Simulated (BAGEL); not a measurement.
# BNH3S (SMILES N[B]S): UHF/def2-SVPD (density fitting with AutoAux)

Aim: the vertical electron affinity of BNH3S at UHF/def2-SVPD (density fitting with AutoAux), from 2 runs. 

The calculation is run with BAGEL 1.2.2.

7 further runs of the same task are left out: 2 that didn't finish, 5 set aside as unsound or not needed.

### 1 Starting point

BNH3S has 6 atoms, charge 0, and is taken as a doublet. As SMILES, `N[B]S`. The coordinates come from a PBE0-D4/def2-TZVP relaxation. This is a higher conformer, about 7 kJ/mol above the lowest found by a separate search.

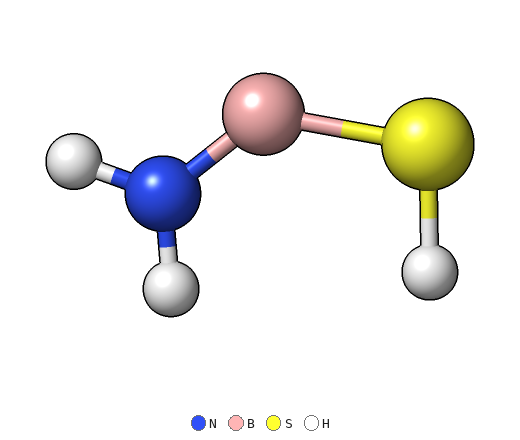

The structure, seen from a chosen angle (nitrogen blue, boron pink, sulfur yellow, hydrogen white).

### 2 The energy at UHF/def2-SVPD (density fitting with AutoAux)

calc.json

```json
{ "bagel": [

{
  "title": "molecule",
  "basis": "def2-svpd.json",
  "df_basis": "def2-svpd-autoaux.json",
  "angstrom": true,
  "finite_nucleus": true,
  "geometry": [
    { "atom": "N", "xyz": [      -0.621200,       0.083000,      -0.756700 ] },
    { "atom": "B", "xyz": [      -0.538400,      -0.445500,       0.515700 ] },
    { "atom": "S", "xyz": [       0.781100,      -0.475200,       1.709200 ] },
    { "atom": "H", "xyz": [      -1.454200,       0.016000,      -1.315600 ] },
    { "atom": "H", "xyz": [       0.135500,       0.569200,      -1.216600 ] },
    { "atom": "H", "xyz": [       1.739200,       0.188500,       1.017800 ] }
  ]
},

{
  "title": "uhf",
  "nopen": 1,
  "maxiter": 80,
  "diis_start": 5
},

{
  "title": "print",
  "file": "orbitals.molden",
  "orbitals": true
}

]}
```

The basis set def2-SVPD is read from a file made from the Basis Set Exchange's data (not shown).

Launch:

```bash
$ BAGEL_NUM_THREADS=1 BAGEL calc.json > calc.out
```

The log of the run:

```text
* using 1 threads per process

  ===============================================================
  ===============================================================

  *** Geometry ***

  { "atom" : "N", "xyz" : [     -1.173898,      0.156847,     -1.429956 ] },
  { "atom" : "B", "xyz" : [     -1.017429,     -0.841873,      0.974532 ] },
  { "atom" : "S", "xyz" : [      1.476065,     -0.897998,      3.229920 ] },
  { "atom" : "H", "xyz" : [     -2.748040,      0.030236,     -2.486124 ] },
  { "atom" : "H", "xyz" : [      0.256058,      1.075632,     -2.299041 ] },
  { "atom" : "H", "xyz" : [      3.286612,      0.356213,      1.923363 ] },

  Number of auxiliary basis functions:      572

  Since a DF basis is specified, we compute 2- and 3-index integrals:
    o Being stored without compression. Storage requirement is 0.038 GB

  Number of basis functions:       91
  Number of electrons      :       31

    * METHOD: MOLECULE                             0.28

  *** Open-shell HF ***

  === Nuclear Repulsion ===
    81.7052129035

      * DIIS with orbital gradients will be used.

  === UHF iteration (def2-svpd.json) ===
      0       -478.07859460          0.03599601           0.13
      1       -478.20691482          0.02232537           0.14
      2       -478.23746340          0.01219276           0.13
      3       -478.24670967          0.00747993           0.14
      4       -478.24982438          0.00439550           0.14
      5       -478.25091361          0.00265701           0.14
      6       -478.25130515          0.00158924           0.14
      7       -478.25151334          0.00008048           0.14
      8       -478.25152925          0.00001496           0.14
      9       -478.25153096          0.00000822           0.15
     10       -478.25153195          0.00000293           0.15
     11       -478.25153214          0.00000162           0.15
     12       -478.25153223          0.00000076           0.15
     13       -478.25153225          0.00000031           0.15
     14       -478.25153225          0.00000012           0.14
     15       -478.25153225          0.00000004           0.15
     16       -478.25153225          0.00000002           0.15
     17       -478.25153225          0.00000001           0.15
    * SCF iteration converged.

    * S^2 (UHF) is 0.7570

    * Permanent dipole moment:
           (   -0.094087,    -0.486227,     1.025536) a.u.

    * METHOD: UHF                                  2.72

    * METHOD: PRINT                                0.02

  ===============================================================
```

Run time: 3.3 s. Hardware: 1 thread of Arm Neoverse V1, shared host.

### 3 The singlet anion

job.json

```json
{ "bagel" : [

{
  "title" : "molecule",
  "basis" : "def2-svpd.json",
  "df_basis" : "def2-svpd-autoaux.json",
  "angstrom" : true,
  "finite_nucleus" : true,
  "geometry" : [
    { "atom" : "N", "xyz" : [      -0.621200,       0.083000,      -0.756700 ] },
    { "atom" : "B", "xyz" : [      -0.538400,      -0.445500,       0.515700 ] },
    { "atom" : "S", "xyz" : [       0.781100,      -0.475200,       1.709200 ] },
    { "atom" : "H", "xyz" : [      -1.454200,       0.016000,      -1.315600 ] },
    { "atom" : "H", "xyz" : [       0.135500,       0.569200,      -1.216600 ] },
    { "atom" : "H", "xyz" : [       1.739200,       0.188500,       1.017800 ] }
  ]
},

{
  "title" : "hf",
  "charge" : -1,
  "maxiter" : 80,
  "diis_start" : 5
},

{
  "title" : "print",
  "file" : "orbitals.molden",
  "orbitals" : true
}

]}
```

The basis set def2-SVPD is read from a file made from the Basis Set Exchange's data (not shown).

Launch:

```bash
$ BAGEL_NUM_THREADS=1 BAGEL job.json > job.out
```

The log of the run:

```text
* using 1 threads per process

  ===============================================================
  ===============================================================

  *** Geometry ***

  { "atom" : "N", "xyz" : [     -1.173898,      0.156847,     -1.429956 ] },
  { "atom" : "B", "xyz" : [     -1.017429,     -0.841873,      0.974532 ] },
  { "atom" : "S", "xyz" : [      1.476065,     -0.897998,      3.229920 ] },
  { "atom" : "H", "xyz" : [     -2.748040,      0.030236,     -2.486124 ] },
  { "atom" : "H", "xyz" : [      0.256058,      1.075632,     -2.299041 ] },
  { "atom" : "H", "xyz" : [      3.286612,      0.356213,      1.923363 ] },

  Number of auxiliary basis functions:      572

  Since a DF basis is specified, we compute 2- and 3-index integrals:
    o Being stored without compression. Storage requirement is 0.038 GB

  Number of basis functions:       91
  Number of electrons      :       31

    * METHOD: MOLECULE                             0.29

  *** RHF ***

  === Nuclear Repulsion ===
    81.7052129035

      * DIIS with orbital gradients will be used.

  === RHF iteration (def2-svpd.json) ===
      0       -477.94282374          0.02336216           0.07
      1       -478.10129955          0.01773172           0.07
      2       -478.19659736          0.00214154           0.06
      3       -478.20107773          0.00071794           0.06
      4       -478.20163108          0.00025223           0.06
      5       -478.20175416          0.00009448           0.06
      6       -478.20176934          0.00003755           0.07
      7       -478.20177138          0.00001027           0.07
      8       -478.20177155          0.00000359           0.07
      9       -478.20177157          0.00000164           0.07
     10       -478.20177157          0.00000046           0.07
     11       -478.20177157          0.00000018           0.07
     12       -478.20177157          0.00000010           0.07
     13       -478.20177157          0.00000004           0.07
     14       -478.20177157          0.00000002           0.07
     15       -478.20177157          0.00000001           0.07
    * SCF iteration converged.

    * Permanent dipole moment:
           (   -1.553372,    -1.009171,     0.969293) a.u.

    * METHOD: HF                                   1.24

    * METHOD: PRINT                                0.02

  ===============================================================
```

Wall time 1.7 s (1 thread of Arm Neoverse V1, shared host).

### 4 Results

Level: UHF/def2-SVPD (density fitting with AutoAux).

```
                                                            quantity          value
                                         doublet BNH3S: total energy  -478.25153 Eh
                                        doublet BNH3S: dipole moment         2.89 D
                                                 doublet BNH3S: ⟨S²⟩          0.757
                                         singlet anion: total energy  -478.20177 Eh
                                          singlet anion: HOMO energy       -0.15 eV
                                          singlet anion: LUMO energy        5.81 eV
singlet anion: HOMO–LUMO gap (to an unbound level, set by the basis)        5.96 eV
                   vertical electron affinity (to the singlet anion)      -1.354 eV
```

**Reading.** The anion lies 1.35 eV (131 kJ/mol) above the neutral: the electron isn't bound at this level, and such a value depends on the basis. Hartree–Fock misses the correlation that binds many anions.
